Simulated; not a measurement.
**Gd (bcc): the equilibrium volume**

At what volume is Gd (bcc) free of pressure? The run doesn't test whether this is the element's stable form.

Method: DFT r²SCAN, scalar-relativistic, plane waves, PAW (the target; the first runs use scalar-relativistic PBE).

## 1. The starting structure

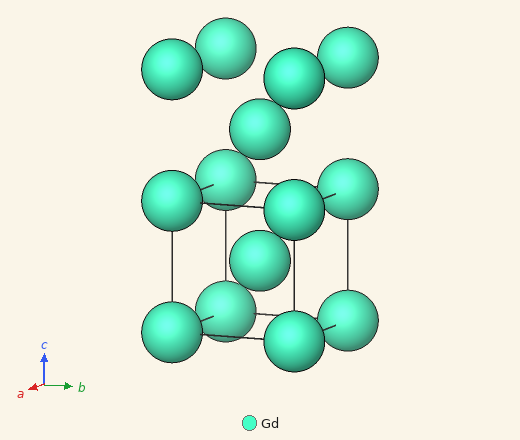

The starting structure, seen slightly off an axis (gadolinium teal). 1×1×2 cells are drawn. Atoms on the faces are drawn again on the opposite ones. The cell drawn here is the conventional one.

As a file:

```cif
data_structure
_symmetry_space_group_name_H-M 'Im-3m'
_symmetry_Int_Tables_number 229
_cell_length_a 4.0479
_cell_length_b 4.0479
_cell_length_c 4.0479
_cell_angle_alpha 90.000
_cell_angle_beta 90.000
_cell_angle_gamma 90.000
_cell_volume 66.33
loop_
_atom_site_label
_atom_site_type_symbol
_atom_site_symmetry_multiplicity
_atom_site_Wyckoff_symbol
_atom_site_fract_x
_atom_site_fract_y
_atom_site_fract_z
_atom_site_occupancy
Gd1 Gd 2 a 0.00000 0.00000 0.00000 1
```

The moments start at Gd 7.00 μB.

## 2. The first run (PBE, 8×8×8 mesh)

The input, input.yaml:

```yaml
crystal:
  lattice:
    - [-2.0239434614, 2.0239434614, 2.0239434614]
    - [2.0239434614, -2.0239434614, 2.0239434614]
    - [2.0239434614, 2.0239434614, -2.0239434614]
  atoms:
    - { symbol: Gd, position: [0.0, 0.0, 0.0], spin: 7.0 }
basis:
  ecutwfc: 420
  ecutrho_ratio: 4
kpoints:
  mp_grid: { grid: [8, 8, 8] }
hamiltonian:
  xc: pbe
scf:
  occupations: { method: gaussian, width: 0.05 }
output:
  forces: true
  stress: true
  eigenvalues: true
  populations: true
magnetization:
  spin_polarized: true
```

The log of the run (excerpt; [...] marks lines left out):

```text
Warning: RAYON_NUM_THREADS=2 ignored (pool sized by the plan → 2); use --threads N
Gd: projections on atomic orbitals take those of the free atom [Kr 4d10] 4f7 5s2 5p6 5d1 6s2, of charge +0.00 (hamiltonian.pseudopotentials.projection_atoms); the dataset's partial waves leave at most 2.5e-4 of an orbital's norm unspanned inside its sphere
[...]
Pseudopotentials: kind: paw
Pseudopotential: Gd, paw, valence charge 18, recommended cutoff 420 eV (normal), Gd.paw
Functional definition: PBE
[...]
Crystal: 1 atoms, lattice volume = 33.163 Å³
Basis set: ecut = 420 eV, 627 PW (Γ), exchange–correlation on 48×48×48 points (8 copies of the dense FFT grid, shifted against one another)
Bands: 17, of which v1, the nominal top of the filled ones, is band 9 counted from 1 (8 counted from 0)
Symmetry: 48 space group operations
Space group: Im-3m (ITA 229), of the structure as read, at distance tolerance 3.2e-5 Å
Magnetic group: BNS 229.140 (UNI 1642), of the structure as read, at distance tolerance 3.2e-5 Å
k-points: 29 of 512
[...]
Starting moments: Σ|m| = 7 μB on 1 of 1 site
[...]
SCF iter   1: F=—  HF=-9331.898384 eV  |F-HF|=—  |Δ(HF+E_count)|=         —  Δρ=2.88e-2 (↑8.43e-3 ↓2.88e-2)  dr2=1.88e-1  dr2_m=9.57e-2  M=7.182 μB ∫|m|=7.182 μB  β_m=0.30  ethr=1.07e-3  ⟨swp⟩=1.0  Hψ=5673  notcnv=0
[...]
spin=Collinear: Kerker preconditioning applied to the charge; magnetization (m = ρ↑ − ρ↓) channel mixes plain (no charge-response kernel on spin).
[...]
SCF iter  12: F=-9332.128562 eV  HF=-9332.128562 eV  |F-HF|=0.00e0  |Δ(HF+E_count)|=  3.49e-10  Δρ=1.35e-7 (↑9.24e-8 ↓1.35e-7)  dr2=7.23e-12  dr2_m=2.18e-12  M=7.655 μB ∫|m|=7.655 μB  ethr=1.44e-11  ⟨swp⟩=1.8  Hψ=2820  notcnv=0
[...]
SCF converged after 12 iterations
an eigenvalue changed by more than its tolerance at an iteration that met the thresholds in force, so the SCF went on 1 time: the last check found none over its tolerance
Magnetization: 7.6552 μB (12.8276 up, 5.1724 down)
Absolute magnetization: 7.6552 μB (∫|ρ↑−ρ↓|, with the PAW one-centre terms)
Spin contamination: 0.0074 ħ² per cell (⟨S²⟩ above its minimum at these occupations)
Per-site moments (μB) at R_I (Å): [(7.355937419615131, 1.446048824051543)]
Free energy (F): -9332.128562 eV
[...]
E sigma→0 (E₀):  -9332.126788 eV
Entropy (-TS):   -0.003548 eV (-3.548 meV/atom)
Fermi energy:    12.238542 eV
[...]
--- Forces (eV/Å), atoms counted from 1 ---
  atom   1  Gd    -0.00000000     0.00000000    -0.00000000
[...]
--- Stress (GPa, compression-positive) ---
        0.019615       0.000000      -0.000000
       -0.000000       0.019615       0.000000
        0.000000       0.000000       0.019615
  P = ⅓ Tr σ = 0.0196 GPa (0.196 kbar)
--- Band table (eV; the first three rows and the last of 58) ---
  k-point 0 ↑: bands = ["-33.0492", "-10.1155", "-10.1155", "-10.1155", "7.1632", "7.3975", "7.3975", "7.3975", "7.5261", "7.5261", "7.5261", "7.5569", "13.4931", "13.4931", "13.4931", "15.7285", "15.7285"]
[...]
--- Löwdin populations: 1 site ---
  site symbol       q [e]    m [muB]
     0     Gd     17.9671     7.6450
  spilling = 0.001825 (of n_electrons = 18.000000)
```

Wall time 2.3 s (2 threads of an Arm CPU, shared host); peak memory 0.34 GiB.

Result: volume 33.163 Å³/atom, pressure 0.02 GPa, metallic, moments in the atoms' spheres Gd 7.36 μB.

## 3. First run at r²SCAN

Changes to input.yaml since step 2:

```diff
@@ -8,8 +8,8 @@
 basis:
-  ecutwfc: 420
+  ecutwfc: 500
   ecutrho_ratio: 4
 kpoints:
-  mp_grid: { grid: [8, 8, 8] }
+  mp_grid: { grid: [14, 14, 14] }
 hamiltonian:
-  xc: pbe
+  xc: r2scan
 scf:
```

The log of the run (excerpt; [...] marks lines left out):

```text
Warning: RAYON_NUM_THREADS=2 ignored (pool sized by the plan → 2); use --threads N
Gd: projections on atomic orbitals take those of the free atom [Kr 4d10] 4f7 5s2 5p6 5d1 6s2, of charge +0.00 (hamiltonian.pseudopotentials.projection_atoms); the dataset's partial waves leave at most 2.5e-4 of an orbital's norm unspanned inside its sphere
[...]
[... 1 set-up line as earlier in the session ...]
Pseudopotential: Gd, paw, valence charge 18, recommended cutoff 500 eV (meta_gga), Gd.paw
Functional definition: r2SCAN
[...]
Crystal: 1 atoms, lattice volume = 33.163 Å³
Basis set: ecut = 500 eV, 887 PW (Γ), exchange–correlation on 108×108×108 points (64 copies of the dense FFT grid, shifted against one another)
Bands: 17, of which v1, the nominal top of the filled ones, is band 9 counted from 1 (8 counted from 0)
[... 2 set-up lines as earlier in the session ...]
[...]
Spin contamination: 0.0076 ħ² per cell (⟨S²⟩ above its minimum at these occupations)
Per-site moments (μB) at R_I (Å): [(7.561777174184658, 1.446048824051543)]
Free energy (F): -9346.094976 eV
[...]
E sigma→0 (E₀):  -9346.093827 eV
Entropy (-TS):   -0.002298 eV (-2.298 meV/atom)
Fermi energy:    12.172732 eV
[...]
--- Forces (eV/Å), atoms counted from 1 ---
  atom   1  Gd     0.00000000    -0.00000000     0.00000000
[...]
--- Stress (GPa, compression-positive) ---
        0.484533      -0.000000       0.000000
        0.000000       0.484533       0.000000
        0.000000       0.000000       0.484533
  P = ⅓ Tr σ = 0.4845 GPa (4.845 kbar)
--- Band table (eV; the first three rows and the last of 208) ---
  k-point 0 ↑: bands = ["-34.9206", "-11.3097", "-11.3097", "-11.3097", "6.5784", "6.5784", "6.5784", "6.6659", "6.7081", "6.7081", "6.7081", "6.7370", "13.5327", "13.5327", "13.5327", "15.8033", "15.8033"]
[...]
--- Löwdin populations: 1 site ---
  site symbol       q [e]    m [muB]
     0     Gd     17.9463     7.9498
  spilling = 0.002982 (of n_electrons = 18.000000)
```

Wall time 16 s (2 threads of an Arm CPU, shared host); peak memory 0.51 GiB.

In short: volume 33.163 Å³/atom, pressure 0.48 GPa, a metal on this mesh, moments in the atoms' spheres Gd 7.56 μB.

## 4. Next volume: 33.296 Å³/atom

The input, input.yaml:

```yaml
crystal:
  lattice:
    - [-2.0266384625, 2.0266384625, 2.0266384625]
    - [2.0266384625, -2.0266384625, 2.0266384625]
    - [2.0266384625, 2.0266384625, -2.0266384625]
  atoms:
    - { symbol: Gd, position: [0.0, 0.0, 0.0], spin: 8.32 }
basis:
  ecutwfc: 500
  ecutrho_ratio: 4
kpoints:
  mp_grid: { grid: [14, 14, 14] }
hamiltonian:
  xc: r2scan
scf:
  occupations: { method: gaussian, width: 0.05 }
output:
  forces: true
  stress: true
  eigenvalues: true
  populations: true
magnetization:
  spin_polarized: true
```

The log of the run (excerpt; [...] marks lines left out):

```text
Warning: where an SCF of this run starts from atoms to list the orders of its open shells, Gd (site 0, from 0) starts with 6.64 μB on its 4f shell and 0.64 μB on its 5d shell, in the place of the 8.32 μB that the deck gives it: its open shells can hold no more by Hund's first rule. To [...]
Warning: RAYON_NUM_THREADS=2 ignored (pool sized by the plan → 2); use --threads N
Gd: projections on atomic orbitals take those of the free atom [Kr 4d10] 4f7 5s2 5p6 5d1 6s2, of charge +0.00 (hamiltonian.pseudopotentials.projection_atoms); the dataset's partial waves leave at most 2.5e-4 of an orbital's norm unspanned inside its sphere
[...]
[... 3 set-up lines as earlier in the session ...]
[...]
Crystal: 1 atoms, lattice volume = 33.296 Å³
Basis set: ecut = 500 eV, 887 PW (Γ), exchange–correlation on 108×108×108 points (64 copies of the dense FFT grid, shifted against one another)
[...]
SCF converged after 15 iterations
Magnetization: 7.9845 μB (12.9923 up, 5.0077 down)
Absolute magnetization: 7.9845 μB (∫|ρ↑−ρ↓|, with the PAW one-centre terms)
Spin contamination: 0.0076 ħ² per cell (⟨S²⟩ above its minimum at these occupations)
Per-site moments (μB) at R_I (Å): [(7.565010237308317, 1.4479743240695997)]
Free energy (F): -9346.095320 eV
[...]
E sigma→0 (E₀):  -9346.094167 eV
Entropy (-TS):   -0.002306 eV (-2.306 meV/atom)
Fermi energy:    12.115861 eV
[...]
--- Forces (eV/Å), atoms counted from 1 ---
  atom   1  Gd     0.00000000    -0.00000000     0.00000000
[...]
--- Stress (GPa, compression-positive) ---
        0.347966      -0.000000       0.000000
        0.000000       0.347966       0.000000
       -0.000000       0.000000       0.347966
  P = ⅓ Tr σ = 0.3480 GPa (3.480 kbar)
--- Band table (eV; the first three rows and the last of 208) ---
  k-point 0 ↑: bands = ["-34.9856", "-11.3781", "-11.3781", "-11.3781", "6.5136", "6.5136", "6.5136", "6.6133", "6.6418", "6.6418", "6.6418", "6.6704", "13.4722", "13.4722", "13.4722", "15.7341", "15.7341", "22.8169"]
[...]
--- Löwdin populations: 1 site ---
  site symbol       q [e]    m [muB]
     0     Gd     17.9454     7.9549
  spilling = 0.003035 (of n_electrons = 18.000000)
```

It took 15 s on 2 threads of an Arm CPU, shared host; peak memory 0.51 GiB.

In short: volume 33.296 Å³/atom, pressure 0.35 GPa, no gap, moments in the atoms' spheres Gd 7.57 μB.

## 5. Stepping to 33.647 Å³/atom

Changes to input.yaml since step 4:

```diff
@@ -2,5 +2,5 @@
   lattice:
-    - [-2.0266384625, 2.0266384625, 2.0266384625]
-    - [2.0266384625, -2.0266384625, 2.0266384625]
-    - [2.0266384625, 2.0266384625, -2.0266384625]
+    - [-2.0337495443, 2.0337495443, 2.0337495443]
+    - [2.0337495443, -2.0337495443, 2.0337495443]
+    - [2.0337495443, 2.0337495443, -2.0337495443]
   atoms:
```

The log of the run (excerpt; [...] marks lines left out):

```text
Warning: where an SCF of this run starts from atoms to list the orders of its open shells, Gd (site 0, from 0) starts with 6.64 μB on its 4f shell and 0.64 μB on its 5d shell, in the place of the 8.32 μB that the deck gives it: its open shells can hold no more by Hund's first rule. To [...]
Warning: RAYON_NUM_THREADS=2 ignored (pool sized by the plan → 2); use --threads N
Gd: projections on atomic orbitals take those of the free atom [Kr 4d10] 4f7 5s2 5p6 5d1 6s2, of charge +0.00 (hamiltonian.pseudopotentials.projection_atoms); the dataset's partial waves leave at most 2.5e-4 of an orbital's norm unspanned inside its sphere
[...]
[... 3 set-up lines as earlier in the session ...]
[...]
Crystal: 1 atoms, lattice volume = 33.647 Å³
Basis set: ecut = 500 eV, 887 PW (Γ), exchange–correlation on 108×108×108 points (64 copies of the dense FFT grid, shifted against one another)
[...]
SCF converged after 15 iterations
Magnetization: 8.0016 μB (13.0008 up, 4.9992 down)
Absolute magnetization: 8.0016 μB (∫|ρ↑−ρ↓|, with the PAW one-centre terms)
Spin contamination: 0.0075 ħ² per cell (⟨S²⟩ above its minimum at these occupations)
Per-site moments (μB) at R_I (Å): [(7.574537601994855, 1.4530549854965311)]
Free energy (F): -9346.095694 eV
[...]
E sigma→0 (E₀):  -9346.094546 eV
Entropy (-TS):   -0.002297 eV (-2.297 meV/atom)
Fermi energy:    11.967812 eV
[...]
--- Forces (eV/Å), atoms counted from 1 ---
  atom   1  Gd     0.00000000     0.00000000    -0.00000000
[...]
--- Stress (GPa, compression-positive) ---
       -0.003953       0.000000      -0.000000
        0.000000      -0.003953       0.000000
        0.000000      -0.000000      -0.003953
  P = ⅓ Tr σ = -0.0040 GPa (-0.040 kbar)
--- Band table (eV; the first three rows and the last of 208) ---
  k-point 0 ↑: bands = ["-35.1559", "-11.5569", "-11.5569", "-11.5569", "6.3433", "6.3433", "6.3433", "6.4680", "6.4680", "6.4680", "6.4755", "6.4957", "13.3130", "13.3130", "13.3130", "15.5527", "15.5527", "22.6161"]
[...]
--- Löwdin populations: 1 site ---
  site symbol       q [e]    m [muB]
     0     Gd     17.9429     7.9698
  spilling = 0.003171 (of n_electrons = 18.000000)
```

It took 16 s on 2 threads of an Arm CPU, shared host; peak memory 0.51 GiB.

Result: volume 33.647 Å³/atom, pressure 0.00 GPa, a metal on this mesh, moments in the atoms' spheres Gd 7.57 μB.

## 6. The volume search in one table

```tsv
step	level	mesh	relaxed	volume (Å³/atom)	pressure (GPa)
2	PBE	8×8×8	nothing	33.163	0.02
3	r²SCAN	14×14×14	nothing	33.163	0.48
4	r²SCAN	14×14×14	nothing	33.296	0.35
5	r²SCAN	14×14×14	nothing	33.647	0.00
```

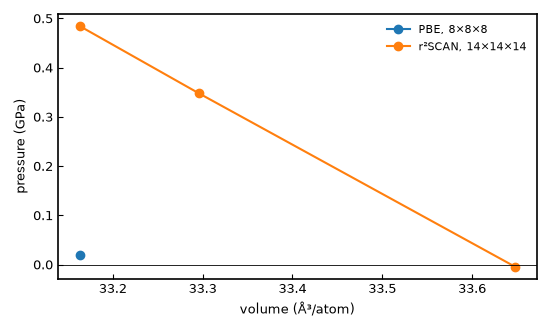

Pressure against volume, run by run.

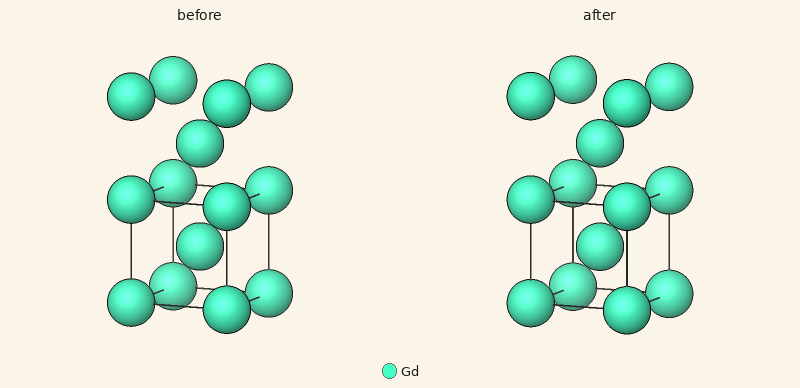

Before and after, drawn at the same scale. Drawn in the start's conventional cell.

The cell before and after:

| cell as typed | before | after | change |
| --- | --- | --- | --- |
| a (Å) | 3.506 | 3.523 | +0.5 % |
| b (Å) | 3.506 | 3.523 | +0.5 % |
| c (Å) | 3.506 | 3.523 | +0.5 % |
| volume (Å³/atom) | 33.163 | 33.647 | +1.5 % |
| shortest distance (Å) | 3.506 | 3.523 | +0.5 % |
| space group | Im-3m | Im-3m | same |

## 7. Results

```
               quantity                                                                      value
                 volume                                                             33.647 Å³/atom
               pressure                                                                   0.00 GPa
      conventional cell  a = 4.067 Å, b = 4.067 Å, c = 4.067 Å, α = 90.00°, β = 90.00°, γ = 90.00°
        gap on the mesh                                                               none (metal)
spin moments in spheres                                                                 Gd 7.57 μB
```

**Reading.** From the first run shown, the volume went from 33.16 to 33.65 Å³/atom (+1.5 %) in 4 runs, where the pressure is zero within 0.01 GPa. r²SCAN puts the volume about 1 % above the PBE estimate, which also had a coarser mesh. No U acts on the 4f shell, so its levels can lie too near the Fermi level. Spin–orbit coupling is left out, though the cell holds Gd; it splits the 4f levels.
